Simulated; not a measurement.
**Geometry relaxation of HgPt (part 1 of 2)**

- system: HgPt (F-43m, 2 atoms in the cell)
- method: DFT PBE, scalar-relativistic, plane waves, PAW, no spin polarisation

The structure was made by swapping elements on the sites of another compound; it need not be a known phase. It belongs to a series of runs on one base structure; here: zinc blende type (F-43m, No. 216).

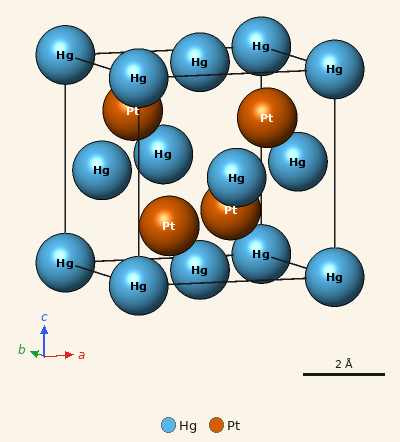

The input geometry (spheres-only view of the cell 4 times as large as that of the calculation, set on its symmetry axes, seen slightly off an axis).

### Summary

| quantity | value |
| --- | --- |
| outcome | converged |
| space group (tolerance 0.01 Å) | F-43m (216) |
| electrons treated | 38 |
| free energy | −26334.8886 eV |
| Fermi energy | 9.646 eV |
| gap on the k-point mesh | none (metallic) |
| pressure | 0.16 GPa |
| final volume | 58.41 Å³ |
| largest force (length of the vector) at the end | under 0.001 eV/Å |
| final cell | a = 4.355 Å, b = 4.355 Å, c = 4.355 Å, α = 60.00°, β = 60.00°, γ = 60.00° |
| hardware | 1 thread of Intel Xeon @ 2.50GHz (Skylake/Cascade Lake), 192 GiB of memory available, shared host |
| wall time | 31 s |
| peak memory | 0.4 GiB |

### Notes

Spin–orbit coupling is left out, which matters for Hg and Pt.

### Input file
```yaml
crystal:
  lattice:
    - [0.0, 2.6139075686, 2.6139075686]
    - [2.6139075686, 0.0, 2.6139075686]
    - [2.6139075686, 2.6139075686, 0.0]
  atoms:
    - { symbol: Hg, position: [0.0, 0.0, 0.0] }
    - { symbol: Pt, position: [0.75, 0.75, 0.75] }
basis:
  ecutwfc: 420
kpoints:
  mp_grid: { grid: [6, 6, 6] }
hamiltonian:
  xc: pbe
scf:
  occupations: { method: gaussian, width: 0.1 }
  lower_state_search: "off"
output:
  forces: true
  stress: true
  eigenvalues: true
relax:
  adjacent_minimum: "off"
  f_tol: 0.04
  max_steps: 70
  cell: { stress_tol: 0.4 }
```

Launched with:
```bash
dft run input.yaml --threads 1 --pin off --max-ram 2560MiB --backend cpu --events-out ev --progress --plain --runs-dir out
```

### The program's output
```
Engine: dft, x86_64-unknown-linux-gnu
Pseudopotentials: kind: paw
Pseudopotential: Hg, paw, valence charge 20, recommended cutoff 420 eV (normal), Hg.paw
Pseudopotential: Pt, paw, valence charge 18, recommended cutoff 420 eV (normal), Pt.paw
Functional definition: PBE
  parameter kappa = 0.804
  parameter beta = 0.06672455060314922
  exchange = pbe_x(kappa = kappa, mu = beta*pi^2/3)
  correlation = pbe_c(beta = beta)
Crystal: 2 atoms, lattice volume = 35.719 Å³
Basis set: ecut = 420 eV, 725 PW (Γ), exchange–correlation on 50×50×50 points (8 copies of the dense FFT grid, shifted against one another)
Bands: 23, of which v1, the nominal top of the filled ones, is band 19 counted from 1 (18 counted from 0)
Symmetry: 24 space group operations
Space group: F-43m (ITA 216), of the structure as read, at distance tolerance 3.3e-5 Å
k-points: 16 of 216 (time reversal used)
Non-local potential: Hg, projectors of the file, l = 0: 3, l = 1: 2, l = 2: 2, l = 3: 1
Non-local potential: Pt, projectors of the file, l = 0: 3, l = 1: 2, l = 2: 2, l = 3: 1
PAW form: soft (Blöchl's): semilocal exchange-correlation on the pseudo side does not see the compensation charge
PAW one-centre angular grid: Hg, 590 points (default); XC on 64 Gauss nodes
PAW one-centre angular grid: Pt, 590 points (default); XC on 64 Gauss nodes
Initial density: superposition of atomic densities (neutral atoms: chi_scale 0, normalization atom), corrected by the library's trained network
Initial wavefunctions: pseudopotential atomic-orbital guess
Functional: x = pbe(κ = 0.804, μ = 0.2195149727645171), c = pbe(β = 0.06672455060314922)
SCF iter   1: F=—  HF=-26330.314881 eV  |F-HF|=—  |Δ(HF+E_count)|=         —  Δρ=5.88e-3  dr2=1.33e-2  ethr=1.77e-3  ⟨swp⟩=5.5  Hψ=1580  notcnv=0
preconditioner: auto → LDOS  [metal: Δε(μ)=0.078 eV  Ē_g=11.991 eV  σ=0.100 eV  W_gap=0.37  n_scr=14 (ndim 8)  ℏωp=29.1 eV  f_vac=0.010  D(μ)=1.54/eV (n_scr^D=14)  β→1.0]
SCF iter   2: F=—  HF=-26330.314338 eV  |F-HF|=—  |Δ(HF+E_count)|=   5.43e-4  Δρ=3.95e-3  dr2=3.99e-3  ethr=3.50e-5  ⟨swp⟩=2.1  Hψ=752  notcnv=0
preconditioner: auto → Kerker (q_TF=auto, 2.757 Å⁻¹)  [metal: Δε(μ)=0.091 eV  Ē_g=11.946 eV  σ=0.100 eV  W_gap=0.41  n_scr=14 (ndim 8)  ℏωp=29.1 eV  f_vac=0.006  D(μ)=1.50/eV (n_scr^D=14)  β→0.5]
SCF iter   3: F=—  HF=-26330.313246 eV  |F-HF|=—  |Δ(HF+E_count)|=   1.09e-3  Δρ=8.79e-4  dr2=1.78e-4  ethr=1.05e-5  ⟨swp⟩=2.2  Hψ=565  notcnv=0
SCF iter   4: F=—  HF=-26330.313237 eV  |F-HF|=—  |Δ(HF+E_count)|=   8.43e-6  Δρ=2.33e-4  dr2=2.49e-5  ethr=4.69e-7  ⟨swp⟩=2.5  Hψ=549  notcnv=0
SCF iter   5: F=—  HF=-26330.313258 eV  |F-HF|=—  |Δ(HF+E_count)|=   2.01e-5  Δρ=6.93e-5  dr2=2.12e-6  ethr=6.55e-8  ⟨swp⟩=2.4  Hψ=503  notcnv=0
SCF iter   6: F=—  HF=-26330.313258 eV  |F-HF|=—  |Δ(HF+E_count)|=   3.65e-7  Δρ=1.98e-5  dr2=1.32e-7  ethr=5.58e-9  ⟨swp⟩=2.0  Hψ=471  notcnv=0
SCF iter   7: F=-26330.313258 eV  HF=-26330.313258 eV  |F-HF|=1.61e-8  |Δ(HF+E_count)|=   1.51e-7  Δρ=6.46e-6  dr2=1.48e-8  ethr=2.63e-10  ⟨swp⟩=5.0  Hψ=1410  notcnv=0
SCF 1 converged in 7 iterations: F = -26330.313258 eV  dr2 = 1.48e-8
  greatest PAW one-centre occupation: 1.000 electrons in one spin orbital (limit 2), on the Hg atom at site 0 (counted from 0), in its partial waves of l = 0
relax step   1: F+E_penalty+E_count = -26330.31325815 eV  Δ(F+E_penalty+E_count) = +0.000e0 eV  max|allowed force component| = 5.921e-16 eV/Å  Δτ_max = 0.0000 Å  P = +107.234 GPa  Ω = 35.719 Å³  (7 SCF iters, dr2 threshold 1.00e-7 eV, accepted)
Crystal: 2 atoms, lattice volume = 41.202 Å³
Basis set: ecut = 420 eV, 821 PW (Γ), exchange–correlation on 50×50×50 points (8 copies of the dense FFT grid, shifted against one another)
Initial density: handed on by an earlier stage of this run
Initial wavefunctions: those handed on with the density
iter 1 solved again at ethr=3.60e-5 eV; its pass at ethr=3.10e-3 eV (dr2=1.37e-2 eV) is discarded
SCF iter   1: F=—  HF=-26332.934170 eV  |F-HF|=—  |Δ(HF+E_count)|=         —  Δρ=6.63e-3  dr2=1.26e-2  ethr=3.60e-5  ⟨swp⟩=2.2  Hψ=2165  notcnv=0
preconditioner: auto → LDOS  [insulator: Δε(μ)=0.130 eV  Ē_g=10.780 eV  σ=0.100 eV  W_gap=0.58  n_scr=14 (ndim 8)  ℏωp=27.1 eV  f_vac=0.030  D(μ)=1.29/eV (n_scr^D=14)  ε∞_Penn≈7.3  β→1.0]
SCF iter   2: F=—  HF=-26332.932868 eV  |F-HF|=—  |Δ(HF+E_count)|=   1.30e-3  Δρ=2.45e-3  dr2=2.01e-3  ethr=3.32e-5  ⟨swp⟩=2.0  Hψ=605  notcnv=0
SCF iter   3: F=—  HF=-26332.932366 eV  |F-HF|=—  |Δ(HF+E_count)|=   5.01e-4  Δρ=5.66e-4  dr2=1.15e-4  ethr=5.30e-6  ⟨swp⟩=2.0  Hψ=657  notcnv=0
SCF iter   4: F=—  HF=-26332.932359 eV  |F-HF|=—  |Δ(HF+E_count)|=   7.45e-6  Δρ=1.26e-4  dr2=5.28e-6  ethr=3.03e-7  ⟨swp⟩=2.1  Hψ=538  notcnv=0
SCF iter   5: F=—  HF=-26332.932360 eV  |F-HF|=—  |Δ(HF+E_count)|=   1.44e-6  Δρ=7.14e-5  dr2=2.15e-6  ethr=1.39e-8  ⟨swp⟩=2.0  Hψ=641  notcnv=0
SCF iter   6: F=-26332.932360 eV  HF=-26332.932360 eV  |F-HF|=9.46e-10  |Δ(HF+E_count)|=   6.02e-7  Δρ=8.18e-6  dr2=2.95e-8  ethr=5.26e-10  ⟨swp⟩=3.1  Hψ=1523  notcnv=0
SCF 2 converged in 6 iterations: F = -26332.932360 eV  dr2 = 2.95e-8
relax step   2: F+E_penalty+E_count = -26332.93235951 eV  Δ(F+E_penalty+E_count) = -2.619e0 eV  max|allowed force component| = 4.071e-16 eV/Å  Δτ_max = 0.0000 Å  P = +52.207 GPa  Ω = 41.202 Å³  energy of the carried Pulay correction = -2.881e-3 eV  (6 SCF iters, dr2 threshold 2.00e-7 eV, accepted)
Crystal: 2 atoms, lattice volume = 47.219 Å³
Basis set: ecut = 420 eV, 941 PW (Γ), exchange–correlation on 50×50×50 points (8 copies of the dense FFT grid, shifted against one another)
iter 1 solved again at ethr=2.37e-5 eV; its pass at ethr=3.10e-3 eV (dr2=9.00e-3 eV) is discarded
SCF iter   1: F=—  HF=-26334.252105 eV  |F-HF|=—  |Δ(HF+E_count)|=         —  Δρ=5.32e-3  dr2=9.62e-3  ethr=2.37e-5  ⟨swp⟩=2.9  Hψ=2146  notcnv=0
preconditioner: auto → LDOS  [insulator: Δε(μ)=0.158 eV  Ē_g=9.877 eV  σ=0.100 eV  W_gap=0.59  n_scr=14 (ndim 8)  ℏωp=25.3 eV  f_vac=0.079  D(μ)=1.43/eV (n_scr^D=14)  ε∞_Penn≈7.6  β→1.0]
SCF iter   2: F=—  HF=-26334.250270 eV  |F-HF|=—  |Δ(HF+E_count)|=   1.83e-3  Δρ=1.93e-3  dr2=1.21e-3  ethr=2.37e-5  ⟨swp⟩=2.0  Hψ=534  notcnv=0
SCF iter   3: F=—  HF=-26334.250172 eV  |F-HF|=—  |Δ(HF+E_count)|=   9.86e-5  Δρ=8.77e-4  dr2=3.32e-4  ethr=3.19e-6  ⟨swp⟩=2.0  Hψ=674  notcnv=0
SCF iter   4: F=—  HF=-26334.250072 eV  |F-HF|=—  |Δ(HF+E_count)|=   9.92e-5  Δρ=3.01e-4  dr2=3.97e-5  ethr=8.73e-7  ⟨swp⟩=2.6  Hψ=604  notcnv=0
SCF iter   5: F=—  HF=-26334.250083 eV  |F-HF|=—  |Δ(HF+E_count)|=   1.02e-5  Δρ=8.21e-5  dr2=3.96e-6  ethr=1.04e-7  ⟨swp⟩=2.8  Hψ=693  notcnv=0
SCF iter   6: F=-26334.250082 eV  HF=-26334.250082 eV  |F-HF|=3.83e-8  |Δ(HF+E_count)|=   9.84e-7  Δρ=1.15e-5  dr2=7.08e-8  ethr=5.26e-10  ⟨swp⟩=3.2  Hψ=1440  notcnv=0
SCF 3 converged in 6 iterations: F = -26334.250082 eV  dr2 = 7.08e-8
relax step   3: F+E_penalty+E_count = -26334.25008151 eV  Δ(F+E_penalty+E_count) = -1.318e0 eV  max|allowed force component| = 2.776e-16 eV/Å  Δτ_max = 0.0000 Å  P = +21.566 GPa  Ω = 47.219 Å³  energy of the carried Pulay correction = -5.608e-3 eV  (6 SCF iters, dr2 threshold 2.00e-7 eV, accepted)
Crystal: 2 atoms, lattice volume = 52.610 Å³
Basis set: ecut = 420 eV, 965 PW (Γ), exchange–correlation on 50×50×50 points (8 copies of the dense FFT grid, shifted against one another)
iter 1 solved again at ethr=2.38e-5 eV; its pass at ethr=3.10e-3 eV (dr2=9.03e-3 eV) is discarded
SCF iter   1: F=—  HF=-26334.693180 eV  |F-HF|=—  |Δ(HF+E_count)|=         —  Δρ=4.83e-3  dr2=1.02e-2  ethr=2.38e-5  ⟨swp⟩=1.7  Hψ=2028  notcnv=0
preconditioner: auto → none  [insulator: Δε(μ)=0.194 eV  Ē_g=9.288 eV  σ=0.100 eV  W_gap=0.66  n_scr=14 (ndim 8)  ℏωp=24.0 eV  f_vac=0.130  D(μ)=0.77/eV (n_scr^D=0)  ε∞_Penn≈7.7]
SCF iter   2: F=—  HF=-26334.691438 eV  |F-HF|=—  |Δ(HF+E_count)|=   1.74e-3  Δρ=2.90e-3  dr2=3.37e-3  ethr=2.38e-5  ⟨swp⟩=2.0  Hψ=543  notcnv=0
SCF iter   3: F=—  HF=-26334.690947 eV  |F-HF|=—  |Δ(HF+E_count)|=   4.91e-4  Δρ=1.54e-3  dr2=1.17e-3  ethr=8.86e-6  ⟨swp⟩=2.0  Hψ=590  notcnv=0
SCF iter   4: F=—  HF=-26334.690777 eV  |F-HF|=—  |Δ(HF+E_count)|=   1.70e-4  Δρ=6.36e-4  dr2=1.41e-4  ethr=3.08e-6  ⟨swp⟩=2.5  Hψ=509  notcnv=0
SCF iter   5: F=—  HF=-26334.690775 eV  |F-HF|=—  |Δ(HF+E_count)|=   2.05e-6  Δρ=1.97e-4  dr2=1.11e-5  ethr=3.70e-7  ⟨swp⟩=2.2  Hψ=485  notcnv=0
SCF iter   6: F=—  HF=-26334.690776 eV  |F-HF|=—  |Δ(HF+E_count)|=   9.01e-7  Δρ=2.85e-5  dr2=2.03e-7  ethr=2.92e-8  ⟨swp⟩=2.1  Hψ=499  notcnv=0
SCF iter   7: F=-26334.690776 eV  HF=-26334.690776 eV  |F-HF|=1.56e-9  |Δ(HF+E_count)|=   8.58e-8  Δρ=2.41e-6  dr2=1.26e-9  ethr=5.26e-10  ⟨swp⟩=4.4  Hψ=1274  notcnv=0
SCF 4 converged in 7 iterations: F = -26334.690776 eV  dr2 = 1.26e-9
relax step   4: F+E_penalty+E_count = -26334.69077564 eV  Δ(F+E_penalty+E_count) = -4.407e-1 eV  max|allowed force component| = 1.665e-16 eV/Å  Δτ_max = 0.0000 Å  P = +5.835 GPa  Ω = 52.610 Å³  energy of the carried Pulay correction = -7.742e-3 eV  (7 SCF iters, dr2 threshold 2.00e-7 eV, accepted)
Crystal: 2 atoms, lattice volume = 55.508 Å³
Basis set: ecut = 420 eV, 1067 PW (Γ), exchange–correlation on 50×50×50 points (8 copies of the dense FFT grid, shifted against one another)
iter 1 solved again at ethr=7.96e-6 eV; its pass at ethr=3.10e-3 eV (dr2=3.03e-3 eV) is discarded
SCF iter   1: F=—  HF=-26334.736398 eV  |F-HF|=—  |Δ(HF+E_count)|=         —  Δρ=2.73e-3  dr2=3.30e-3  ethr=7.96e-6  ⟨swp⟩=1.1  Hψ=1818  notcnv=0
preconditioner: auto → none  [insulator: Δε(μ)=0.231 eV  Ē_g=8.979 eV  σ=0.100 eV  W_gap=0.72  n_scr=14 (ndim 8)  ℏωp=23.4 eV  f_vac=0.155  D(μ)=0.69/eV (n_scr^D=0)  ε∞_Penn≈7.8]
SCF iter   2: F=—  HF=-26334.736073 eV  |F-HF|=—  |Δ(HF+E_count)|=   3.25e-4  Δρ=1.84e-3  dr2=2.02e-3  ethr=7.96e-6  ⟨swp⟩=2.0  Hψ=479  notcnv=0
SCF iter   3: F=—  HF=-26334.735711 eV  |F-HF|=—  |Δ(HF+E_count)|=   3.62e-4  Δρ=9.24e-4  dr2=3.23e-4  ethr=5.32e-6  ⟨swp⟩=2.0  Hψ=463  notcnv=0
SCF iter   4: F=—  HF=-26334.735660 eV  |F-HF|=—  |Δ(HF+E_count)|=   5.18e-5  Δρ=3.04e-4  dr2=2.43e-5  ethr=8.50e-7  ⟨swp⟩=2.6  Hψ=545  notcnv=0
SCF iter   5: F=—  HF=-26334.735672 eV  |F-HF|=—  |Δ(HF+E_count)|=   1.20e-5  Δρ=5.99e-5  dr2=6.90e-7  ethr=6.41e-8  ⟨swp⟩=2.2  Hψ=512  notcnv=0
SCF iter   6: F=-26334.735672 eV  HF=-26334.735672 eV  |F-HF|=1.09e-8  |Δ(HF+E_count)|=   5.15e-7  Δρ=7.10e-6  dr2=1.03e-8  ethr=5.26e-10  ⟨swp⟩=5.0  Hψ=1474  notcnv=0
SCF 5 converged in 6 iterations: F = -26334.735672 eV  dr2 = 1.03e-8
relax step   5: F+E_penalty+E_count = -26334.73567211 eV  Δ(F+E_penalty+E_count) = -4.490e-2 eV  max|allowed force component| = 1.388e-16 eV/Å  Δτ_max = 0.0000 Å  P = -0.606 GPa  Ω = 55.508 Å³  energy of the carried Pulay correction = -8.789e-3 eV  (6 SCF iters, dr2 threshold 2.00e-7 eV, accepted)
Crystal: 2 atoms, lattice volume = 55.212 Å³
iter 1 solved again at ethr=6.52e-8 eV; its pass at ethr=3.10e-3 eV (dr2=2.48e-5 eV) is discarded
SCF iter   1: F=—  HF=-26334.736326 eV  |F-HF|=—  |Δ(HF+E_count)|=         —  Δρ=2.81e-4  dr2=3.44e-5  ethr=6.52e-8  ⟨swp⟩=2.0  Hψ=1766  notcnv=0
preconditioner: auto → none  [insulator: Δε(μ)=0.224 eV  Ē_g=8.988 eV  σ=0.100 eV  W_gap=0.71  n_scr=14 (ndim 8)  ℏωp=23.4 eV  f_vac=0.156  D(μ)=0.70/eV (n_scr^D=0)  ε∞_Penn≈7.8]
SCF iter   2: F=—  HF=-26334.736328 eV  |F-HF|=—  |Δ(HF+E_count)|=   2.63e-6  Δρ=1.96e-4  dr2=2.34e-5  ethr=6.52e-8  ⟨swp⟩=2.4  Hψ=562  notcnv=0
SCF iter   3: F=—  HF=-26334.736324 eV  |F-HF|=—  |Δ(HF+E_count)|=   4.41e-6  Δρ=9.42e-5  dr2=2.93e-6  ethr=6.17e-8  ⟨swp⟩=2.0  Hψ=464  notcnv=0
SCF iter   4: F=—  HF=-26334.736323 eV  |F-HF|=—  |Δ(HF+E_count)|=   5.24e-7  Δρ=2.86e-5  dr2=2.12e-7  ethr=7.72e-9  ⟨swp⟩=2.6  Hψ=613  notcnv=0
SCF iter   5: F=-26334.736323 eV  HF=-26334.736323 eV  |F-HF|=3.16e-9  |Δ(HF+E_count)|=   2.47e-8  Δρ=5.30e-6  dr2=5.70e-9  ethr=5.26e-10  ⟨swp⟩=4.0  Hψ=1170  notcnv=0
SCF 6 converged in 5 iterations: F = -26334.736323 eV  dr2 = 5.70e-9
relax step   6: F+E_penalty+E_count = -26334.73632340 eV  Δ(F+E_penalty+E_count) = -6.513e-4 eV  max|allowed force component| = 8.327e-17 eV/Å  Δτ_max = 0.0000 Å  P = +0.014 GPa  Ω = 55.212 Å³  energy of the carried Pulay correction = -8.685e-3 eV  (5 SCF iters, dr2 threshold 2.00e-7 eV, accepted)
Basis set: ecut = 420 eV, 1067 PW (Γ), exchange–correlation on 60×60×60 points (8 copies of the dense FFT grid, shifted against one another)
Initial wavefunctions: pseudopotential atomic-orbital guess (no wavefunctions were taken with the density)
iter 1 solved again at ethr=6.26e-6 eV; its pass at ethr=3.10e-3 eV (dr2=2.38e-3 eV) is discarded
SCF iter   1: F=—  HF=-26334.829233 eV  |F-HF|=—  |Δ(HF+E_count)|=         —  Δρ=3.98e-3  dr2=1.98e-3  ethr=6.26e-6  ⟨swp⟩=2.2  Hψ=2124  notcnv=0
preconditioner: auto → none  [insulator: Δε(μ)=0.227 eV  Ē_g=8.990 eV  σ=0.100 eV  W_gap=0.72  n_scr=14 (ndim 8)  ℏωp=23.4 eV  f_vac=0.152  D(μ)=0.70/eV (n_scr^D=0)  ε∞_Penn≈7.8]
SCF iter   2: F=—  HF=-26334.844366 eV  |F-HF|=—  |Δ(HF+E_count)|=   1.51e-2  Δρ=1.87e-3  dr2=7.19e-4  ethr=5.21e-6  ⟨swp⟩=2.0  Hψ=652  notcnv=0
SCF iter   3: F=—  HF=-26334.847992 eV  |F-HF|=—  |Δ(HF+E_count)|=   3.63e-3  Δρ=1.06e-3  dr2=2.99e-4  ethr=1.89e-6  ⟨swp⟩=2.0  Hψ=466  notcnv=0
SCF iter   4: F=—  HF=-26334.849338 eV  |F-HF|=—  |Δ(HF+E_count)|=   1.35e-3  Δρ=4.43e-4  dr2=6.38e-5  ethr=7.88e-7  ⟨swp⟩=2.8  Hψ=639  notcnv=0
SCF iter   5: F=—  HF=-26334.849560 eV  |F-HF|=—  |Δ(HF+E_count)|=   2.22e-4  Δρ=1.16e-4  dr2=1.54e-6  ethr=1.68e-7  ⟨swp⟩=2.1  Hψ=450  notcnv=0
SCF iter   6: F=—  HF=-26334.849580 eV  |F-HF|=—  |Δ(HF+E_count)|=   2.05e-5  Δρ=2.03e-5  dr2=2.23e-7  ethr=4.06e-9  ⟨swp⟩=2.0  Hψ=545  notcnv=0
SCF iter   7: F=—  HF=-26334.849581 eV  |F-HF|=—  |Δ(HF+E_count)|=   2.21e-7  Δρ=4.51e-6  dr2=1.68e-8  ethr=5.86e-10  ⟨swp⟩=2.0  Hψ=453  notcnv=0
SCF iter   8: F=-26334.849581 eV  HF=-26334.849581 eV  |F-HF|=1.46e-11  |Δ(HF+E_count)|=  2.76e-10  Δρ=3.86e-7  dr2=6.47e-11  ethr=3.37e-12  ⟨swp⟩=3.0  Hψ=1406  notcnv=0
the search or the solves at the SCF's close seem to have found levels that the self-consistency loop had missed (the run counts 1). By its estimate they hold under 1e-12 electrons; where the run keeps them, the occupations were computed again with them
SCF 7 converged in 8 iterations: F = -26334.849581 eV  dr2 = 6.47e-11
```
